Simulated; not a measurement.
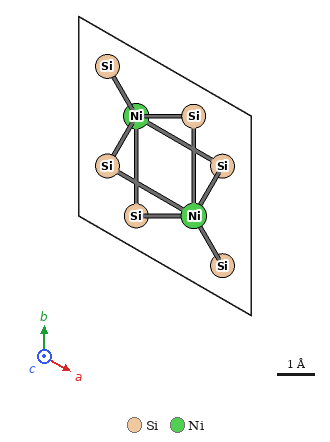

The structure (ball-and-stick view of the cell of the calculation, along the c axis).

## NiSi3: single-point calculation

NiSi3 (8 atoms in the cell), computed with DFT PBE, scalar-relativistic, plane waves, PAW, spin-polarised.

The structure was made by swapping elements on the sites of another compound; it need not be a known phase. It belongs to a series of runs on one base structure; here: Ni3Sn (D0_19) type (P6_3/mmc, No. 194). Figures and captions count atoms from 1; the log counts them from 0 in places.

## The program's output
```
Engine: dft, x86_64-unknown-linux-gnu
Pseudopotentials: kind: paw
Pseudopotential: Si, paw, valence charge 4, recommended cutoff 420 eV (normal), Si.paw
Pseudopotential: Ni, paw, valence charge 18, recommended cutoff 420 eV (normal), Ni.paw
Functional definition: PBE
  parameter kappa = 0.804
  parameter beta = 0.06672455060314922
  exchange = pbe_x(kappa = kappa, mu = beta*pi^2/3)
  correlation = pbe_c(beta = beta)
Crystal: 8 atoms, lattice volume = 110.357 Å³
Basis set: ecut = 420 eV, 2145 PW (Γ), exchange–correlation on 80×80×60 points (8 copies of the dense FFT grid, shifted against one another)
Bands: 40, of which v1, the nominal top of the filled ones, is band 30 counted from 1 (29 counted from 0)
Symmetry: 24 space group operations
Space group: P63/mmc (ITA 194), of the structure as read, at distance tolerance 4.8e-5 Å
Magnetic group: BNS 194.263 (UNI 1493), of the structure as read, at distance tolerance 4.8e-5 Å
k-points: 21 of 144
Non-local potential: Si, projectors of the file, l = 0: 2, l = 1: 2, l = 2: 2
Non-local potential: Ni, projectors of the file, l = 0: 3, l = 1: 2, l = 2: 3, l = 3: 1
PAW form: soft (Blöchl's): semilocal exchange-correlation on the pseudo side does not see the compensation charge
PAW one-centre angular grid: Si, 110 points (default); XC on 64 Gauss nodes
PAW one-centre angular grid: Ni, 590 points (default); XC on 64 Gauss nodes
Initial density: superposition of atomic densities (chi_scale 0.1, normalization cell)
Starting moments: Σ|m| = 4 μB on 2 of 8 sites
Initial wavefunctions: pseudopotential atomic-orbital guess
Functional: x = pbe(κ = 0.804, μ = 0.2195149727645171), c = pbe(β = 0.06672455060314922)
SCF iter   1: F=—  HF=-15492.791325 eV  |F-HF|=—  |Δ(HF+E_count)|=         —  Δρ=1.71e-1 (↑3.63e-2 ↓1.71e-1)  dr2=1.93e1  dr2_m=1.05e1  M=0.738 μB ∫|m|=0.911 μB  β_m=0.30  ethr=3.10e-3  ⟨swp⟩=7.0  Hψ=7133  notcnv=0  defer=2
preconditioner: auto → Kerker (q_TF=auto, 2.465 Å⁻¹)  [metal: Δε(μ)=0.017 eV  Ē_g=7.568 eV  σ=0.100 eV  W_gap=0.09  n_scr=26 (ndim 8)  ℏωp=23.4 eV  f_vac=0.000  D(μ)=4.11/eV (n_scr^D=26)]
spin=Collinear: Kerker preconditioning applied to the charge; magnetization (m = ρ↑ − ρ↓) channel mixes plain (no charge-response kernel on spin).
SCF iter   2: F=—  HF=-15492.031731 eV  |F-HF|=—  |Δ(HF+E_count)|=   7.60e-1  Δρ=1.11e-1 (↑1.11e-1 ↓1.89e-2)  dr2=1.01e1  dr2_m=2.76e0  M=2.054 μB ∫|m|=2.461 μB  β_m=0.30  ethr=3.10e-3  ⟨swp⟩=3.1  Hψ=3823  notcnv=0  defer=124
SCF iter   3: F=—  HF=-15491.130341 eV  |F-HF|=—  |Δ(HF+E_count)|=   9.01e-1  Δρ=1.02e-1 (↑6.71e-2 ↓1.02e-1)  dr2=2.11e0  dr2_m=7.19e0  M=1.181 μB ∫|m|=1.531 μB  β_m=0.30  ethr=3.10e-3  ⟨swp⟩=2.3  Hψ=3462  notcnv=0  defer=127
Mixer restart at iter 3: flushing history
spin-set hold released at iteration 3 (the charge has settled, or the pull on large starting moments outlasts its swing): the magnetisation degrees of freedom join the quasi-Newton model from the next iteration; the mixer history was flushed
SCF iter   4: F=—  HF=-15491.393631 eV  |F-HF|=—  |Δ(HF+E_count)|=   2.63e-1  Δρ=6.63e-2 (↑6.63e-2 ↓4.39e-2)  dr2=4.25e-1  dr2_m=3.01e0  M=1.385 μB ∫|m|=1.672 μB  β_m=0.50  ethr=3.10e-3  ⟨swp⟩=2.0  Hψ=2332  notcnv=0  defer=129
SCF iter   5: F=—  HF=-15492.809587 eV  |F-HF|=—  |Δ(HF+E_count)|=    1.42e0  Δρ=1.13e-1 (↑1.12e-2 ↓1.13e-1)  dr2=1.23e1  dr2_m=2.88e0  M=0.500 μB ∫|m|=0.747 μB  β_m=0.27  ethr=7.08e-4  ⟨swp⟩=2.7  Hψ=3485  notcnv=0  defer=126  recentre
SCF iter   6: F=—  HF=-15491.683565 eV  |F-HF|=—  |Δ(HF+E_count)|=    1.13e0  Δρ=3.64e-2 (↑3.64e-2 ↓2.88e-2)  dr2=7.45e-2  dr2_m=1.06e0  M=0.799 μB ∫|m|=1.051 μB  β_m=0.47  ethr=7.08e-4  ⟨swp⟩=2.9  Hψ=3735  notcnv=0  defer=124
SCF iter   7: F=—  HF=-15491.872168 eV  |F-HF|=—  |Δ(HF+E_count)|=   1.89e-1  Δρ=1.21e-2 (↑1.21e-2 ↓2.97e-3)  dr2=1.76e-1  dr2_m=2.78e-2  M=0.139 μB ∫|m|=0.265 μB  β_m=0.74  ethr=1.24e-4  ⟨swp⟩=2.1  Hψ=3343  notcnv=0  defer=121
SCF iter   8: F=—  HF=-15491.876200 eV  |F-HF|=—  |Δ(HF+E_count)|=   4.03e-3  Δρ=9.29e-3 (↑2.27e-3 ↓9.29e-3)  dr2=1.21e-1  dr2_m=1.44e-2  M=-0.094 μB ∫|m|=0.112 μB  β_m=0.69  ethr=1.24e-4  ⟨swp⟩=2.0  Hψ=2204  notcnv=0  defer=121
SCF iter   9: F=—  HF=-15491.872082 eV  |F-HF|=—  |Δ(HF+E_count)|=   4.12e-3  Δρ=3.89e-3 (↑3.89e-3 ↓1.42e-3)  dr2=2.39e-2  dr2_m=1.73e-3  M=-0.025 μB ∫|m|=0.037 μB  β_m=0.84  ethr=1.24e-4  ⟨swp⟩=2.0  Hψ=2185  notcnv=0  defer=121
SCF iter  10: F=—  HF=-15491.871438 eV  |F-HF|=—  |Δ(HF+E_count)|=   6.45e-4  Δρ=1.56e-3 (↑1.05e-3 ↓1.56e-3)  dr2=5.93e-3  dr2_m=8.85e-5  M=0.008 μB ∫|m|=0.019 μB  β_m=0.87  ethr=3.98e-5  ⟨swp⟩=1.1  Hψ=1817  notcnv=0  defer=121
SCF iter  11: F=—  HF=-15491.871025 eV  |F-HF|=—  |Δ(HF+E_count)|=   4.13e-4  Δρ=2.67e-4 (↑2.67e-4 ↓1.66e-4)  dr2=1.60e-5  dr2_m=4.59e-5  M=0.005 μB ∫|m|=0.009 μB  β_m=0.94  ethr=9.88e-6  ⟨swp⟩=1.5  Hψ=1637  notcnv=0  defer=121
SCF iter  12: F=—  HF=-15491.871042 eV  |F-HF|=—  |Δ(HF+E_count)|=   1.74e-5  Δρ=8.09e-5 (↑8.09e-5 ↓2.62e-5)  dr2=4.19e-6  dr2_m=2.75e-6  M=0.001 μB ∫|m|=0.002 μB  β_m=0.95  ethr=2.66e-8  ⟨swp⟩=2.1  Hψ=2555  notcnv=0  defer=118
SCF iter  13: F=—  HF=-15491.871042 eV  |F-HF|=—  |Δ(HF+E_count)|=   2.47e-7  Δρ=2.14e-5 (↑2.14e-5 ↓5.41e-6)  dr2=6.27e-7  dr2_m=7.09e-8  M=0.000 μB ∫|m|=0.000 μB  β_m=0.83  ethr=6.98e-9  ⟨swp⟩=2.3  Hψ=2421  notcnv=0  defer=118
iter 14 did not close the SCF: its close was put off for a magnetic moment that had not settled (scf_convergence_deferred on its scf_iter line)
SCF iter  14: F=-15491.871042 eV  HF=-15491.871042 eV  |F-HF|=4.16e-8  |Δ(HF+E_count)|=   3.23e-8  Δρ=3.73e-6 (↑3.73e-6 ↓3.07e-6)  dr2=4.51e-8  dr2_m=8.11e-10  M=0.000 μB ∫|m|=0.000 μB  β_m=0.88  ethr=1.67e-10  ⟨swp⟩=8.9  Hψ=7333  notcnv=0
SCF iter  15: F=-15491.871042 eV  HF=-15491.871042 eV  |F-HF|=6.33e-9  |Δ(HF+E_count)|=   2.06e-9  Δρ=1.42e-6 (↑1.26e-6 ↓1.42e-6)  dr2=6.56e-9  dr2_m=3.34e-11  M=0.000 μB ∫|m|=0.000 μB  ethr=7.52e-11  ⟨swp⟩=2.0  Hψ=4209  notcnv=0
WARN: the starting moments were not kept: the SCF closed with an absolute magnetisation of 1.2e-5 μB, where they sum to 4 μB in size (2 sites). That is at most 0.1 of that sum. Measured as dr2_m measures the in/out step, that magnetisation stands 6.4e-12 eV from none, at or under the dr2_threshold of 1.0e-7 eV: it is no larger than a step whose dr2_m would equal this threshold. The system may hold no moment; this SCF shows only that its start led to no more than that. To try another start: raise the starting moments (crystal.atoms[].spin, magnetization.per_species, magnetization.initial_magnetization, or on a non-collinear deck that types none of these the spinor_matrix: blocks that start its atoms; where the total moment is fixed, keep their sum and leave initial_magnetization as it is; typed ones take the place of any that the run laid by itself, positive ones on a crystal's lanthanoids without a Hubbard term where scf.initial_density.shell_occupations: [] is typed) or, if the notice of its spin-set hold's release reads "site moments contracting" or "site moments show no strong build", lengthen the hold (scf.mixing.spin_hold: { on: { confirm: 4 } }). Each may lead to a state that holds a moment. A second SCF, from the converged charge density, with the starting moments and any scf.initial_density.shell_occupations laid on it anew, would have followed, and was not run: the deck does not ask for one (magnetization.retry_lost_moments is false, the default). To let it run, set magnetization.retry_lost_moments: true and run the deck again, where that key's refused combinations let it; where memory then withholds it, that run's warning says so.
SCF 1 converged in 15 iterations: F = -15491.871042 eV  dr2 = 6.56e-9
  greatest PAW one-centre occupation: 1.001 electrons in one spin orbital (limit 2), on the Ni atom at site 7 (counted from 0), in its partial waves of l = 1
```

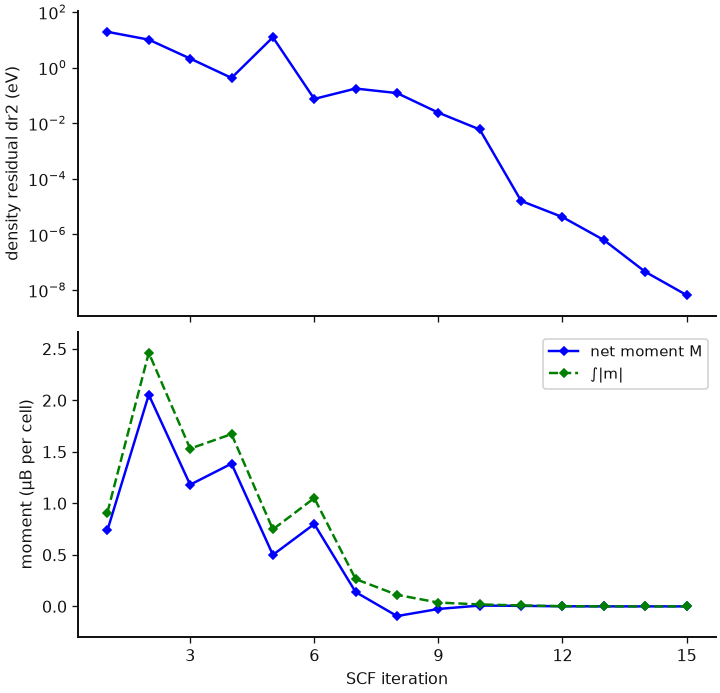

Convergence of the self-consistent field: density residual dr2 and magnetic moment against the SCF iteration. The residual falls unevenly and jumps up by a factor of two or more 2 times on the way down. The net moment goes from 0.7 to 0.0 μB per cell, with excursions between −0.1 and 2.1 on the way, and ∫|m| falls to zero.

```
SCF converged after 15 iterations
Magnetization: 0.0000 μB (30.0000 up, 30.0000 down)
Absolute magnetization: 0.0000 μB (∫|ρ↑−ρ↓|, with the PAW one-centre terms)
Spin contamination: 0.0000 ħ² per cell (⟨S²⟩ above its minimum at these occupations)
Per-site moments (μB) at R_I (Å): [(4.127916514804729e-7, 1.10345792445206), (4.127916513215812e-7, 1.10345792445206), (4.1279165165267646e-7, 1.10345792445206), (4.1279165157325923e-7, 1.10345792445206), (4.1279165135724926e-7, 1.10345792445206), (4.1279165156677525e-7, 1.10345792445206), (7.36155321883077e-7, 1.10345792445206), (7.361553219450758e-7, 1.10345792445206)]
Free energy (F): -15491.871042 eV
Harris-Foulkes:  -15491.871042 eV  (|F-HF|=6.33e-9)
Internal energy: -15491.847206 eV  (E = F + TS)
E sigma→0 (E₀):  -15491.859124 eV
Entropy (-TS):   -0.023836 eV (-2.980 meV/atom)
Fermi energy:    12.004840 eV
--- Per-component energies (eV) ---
  E_band       = -637.137843
  E_kinetic    = 811.447928
  E_local      = -10229.446292  (includes V_loc(G=0)·N_el)
  E_nonlocal   = 1435.096648
  E_hartree    = 4465.354539
  E_xc         = -503.745465
  E_vxc        = -503.003059  (∫ρ·V_xc dr)
  E_paw        = -6343.020595  (= ΣΔE_a)
  E_vpaw       = -1081.954038  (= ΣTr[D̂ρ^β])
  E_aug_tail   = 0.001054  (compensation charges beyond the density's cutoff)
  E_ewald      = -5127.535023
  E_smearing   = -0.023836  (= −TS)
  E_closure    = -0.000000  (closes the sum)
  Σ components = -15491.871042   (vs F -15491.871042, Δ=0.00e0)
--- Forces (eV/Å), atoms counted from 1 ---
  atom   1  Si     0.00000000    -0.27481800     0.00000000
  atom   2  Si     0.23799937    -0.13740900     0.00000000
  atom   3  Si     0.23799937     0.13740900     0.00000000
  atom   4  Si    -0.00000000     0.27481800     0.00000000
  atom   5  Si    -0.23799937     0.13740900     0.00000000
  atom   6  Si    -0.23799937    -0.13740900     0.00000000
  atom   7  Ni     0.00000000     0.00000000     0.00000000
  atom   8  Ni    -0.00000000    -0.00000000     0.00000000
  max |Σ_I F_I| component: 6.48e-17 eV/Å
--- Stress (GPa, compression-positive) ---
       -6.601771      -0.000000       0.000000
       -0.000000      -6.601771       0.000000
        0.000000       0.000000       2.364766
  P = ⅓ Tr σ = -3.6129 GPa (-36.129 kbar)
--- Band table (eV; the first three rows and the last of 42) ---
  k-point 0 ↑: bands = ["-91.0988", "-91.0988", "-51.5258", "-51.5258", "-51.5254", "-51.5254", "-51.4997", "-51.4993", "-1.6945", "3.7941", "3.7941", "4.1767", "5.0079", "5.3236", "5.3236", "6.0512", "7.5317", "9.2633", "9.2633", "9.3408", "9.3408", "9.7967", "9.7967", "10.1062", "10.5578", "10.5578", "11.0433", "12.1015", "12.1015", "12.3036", "12.3036", "12.5264", "12.5264", "13.6601", "13.9507", "13.9781", "15.0162", "15.0162", "15.5664", "15.7121"]
  k-point 1 ↑: bands = ["-91.0988", "-91.0988", "-51.5258", "-51.5258", "-51.5255", "-51.5255", "-51.4996", "-51.4993", "-1.2183", "2.3764", "4.2246", "4.2246", "5.4148", "5.6348", "5.6348", "6.1774", "7.7657", "7.7657", "8.4040", "8.4040", "9.4042", "10.1420", "10.1420", "10.1519", "10.5331", "10.5331", "10.8614", "11.2182", "11.2182", "11.4829", "11.7645", "11.7645", "11.8188", "15.5921", "15.5921", "15.9834", "16.3894", "16.3894", "17.9407", "18.6213"]
  k-point 2 ↑: bands = ["-91.0988", "-91.0988", "-51.5256", "-51.5256", "-51.5256", "-51.5256", "-51.4995", "-51.4995", "0.1837", "0.1837", "5.4087", "5.4087", "5.4087", "5.4087", "6.2985", "6.2985", "7.0459", "7.0459", "7.0459", "7.0459", "9.2708", "9.2708", "10.3745", "10.3745", "10.3745", "10.3745", "10.5790", "10.5790", "11.2970", "11.2970", "11.2970", "11.2970", "15.7471", "15.7471", "17.2313", "17.2313", "18.3505", "18.3505", "18.3505", "18.3505"]
  k-point 20 ↓: bands = ["-91.0988", "-91.0988", "-51.5256", "-51.5256", "-51.5256", "-51.5256", "-51.4995", "-51.4995", "1.6606", "1.6606", "2.1969", "2.1969", "3.4170", "3.4170", "7.8123", "7.8123", "8.3533", "8.3533", "9.0372", "9.0372", "9.8883", "9.8883", "10.2006", "10.2006", "10.6929", "10.6929", "10.8678", "10.8678", "11.5765", "11.5765", "14.6623", "14.6623", "14.6739", "14.6739", "15.1952", "15.1952", "15.7493", "15.7493", "16.5817", "16.5817"]
--- Löwdin populations: 8 sites ---
  site symbol       q [e]    m [muB]
     0     Si      4.0191     0.0000
     1     Si      4.0191     0.0000
     2     Si      4.0191     0.0000
     3     Si      4.0191     0.0000
     4     Si      4.0191     0.0000
     5     Si      4.0191     0.0000
     6     Ni     17.4948     0.0000
     7     Ni     17.4948     0.0000
  spilling = 0.014928 (of n_electrons = 60.000000)
```

## File populations.tsv
```
# site	symbol	l	j	q_up	q_dn
# orbitals = lowdin
# n_electrons = 60.000000
# spilling = 0.014928
0	Si	0_3S	-	0.739649	0.739649
0	Si	1_3P	-	1.269912	1.269912
1	Si	0_3S	-	0.739649	0.739649
1	Si	1_3P	-	1.269912	1.269912
2	Si	0_3S	-	0.739649	0.739649
2	Si	1_3P	-	1.269912	1.269912
3	Si	0_3S	-	0.739649	0.739649
3	Si	1_3P	-	1.269912	1.269912
4	Si	0_3S	-	0.739649	0.739649
4	Si	1_3P	-	1.269912	1.269912
5	Si	0_3S	-	0.739649	0.739649
5	Si	1_3P	-	1.269912	1.269912
6	Ni	0_3S	-	0.996281	0.996281
6	Ni	0_4S	-	0.296460	0.296459
6	Ni	1_3P	-	2.998062	2.998062
6	Ni	2_3D	-	4.456589	4.456589
7	Ni	0_3S	-	0.996281	0.996281
7	Ni	0_4S	-	0.296460	0.296459
7	Ni	1_3P	-	2.998062	2.998062
7	Ni	2_3D	-	4.456589	4.456589
```

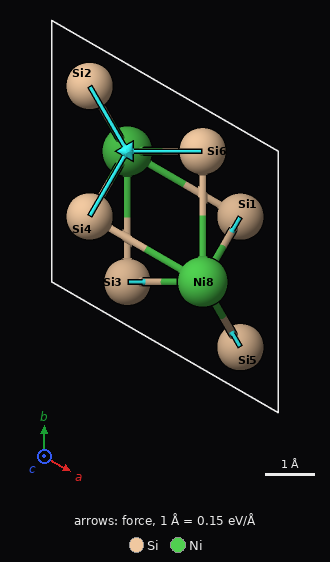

Forces on the atoms as teal arrows (ball-and-stick view of the cell of the calculation, along the c axis; atoms are numbered from 1 in the order of the input). The largest act on all 6 Si atoms (0.27 eV/Å). The geometry is not a stationary point of this energy.

This output came from the following input.

## The input
```yaml
crystal:
  lattice:
    - [5.4147714489, 0.0, 0.0]
    - [-2.7073857245, 4.6893296304, 0.0]
    - [0.0, 0.0, 4.3461895454]
  atoms:
    - { symbol: Si, position: [0.833, 0.666, 0.25] }
    - { symbol: Si, position: [0.167, 0.833, 0.75] }
    - { symbol: Si, position: [0.334, 0.167, 0.25] }
    - { symbol: Si, position: [0.167, 0.334, 0.75] }
    - { symbol: Si, position: [0.833, 0.167, 0.25] }
    - { symbol: Si, position: [0.666, 0.833, 0.75] }
    - { symbol: Ni, position: [0.3333333333, 0.6666666667, 0.25], spin: 2.0 }
    - { symbol: Ni, position: [0.6666666667, 0.3333333333, 0.75], spin: 2.0 }
basis:
  ecutwfc: 420
kpoints:
  mp_grid: { grid: [6, 6, 4] }
hamiltonian:
  xc: pbe
scf:
  occupations: { method: gaussian, width: 0.1 }
  lower_state_search: "off"
output:
  forces: true
  stress: true
  eigenvalues: true
  populations: true
magnetization:
  spin_polarized: true
```

Launched with:
```bash
dft run input.yaml --threads 1 --pin off --max-ram 2560MiB --backend cpu --events-out ev --progress --plain --runs-dir out
```

## Summary

- outcome: converged
- space group (tolerance 0.01 Å): P6₃/mmc (194)
- electrons treated: 60
- free energy: −15491.8710 eV
- Fermi energy: 12.005 eV
- gap on the k-point mesh: none (metallic)
- net moment of the cell: 0.00 μB
- integrated absolute moment: 0.00 μB
- pressure: −3.61 GPa
- largest force (length of the vector): 0.275 eV/Å
- hardware: 1 thread of Intel Xeon (Granite Rapids), 192 GiB of memory available, shared host
- wall time: 10 s
- peak memory: 0.5 GiB

## Notes

The program warns: some starting moments were not kept.
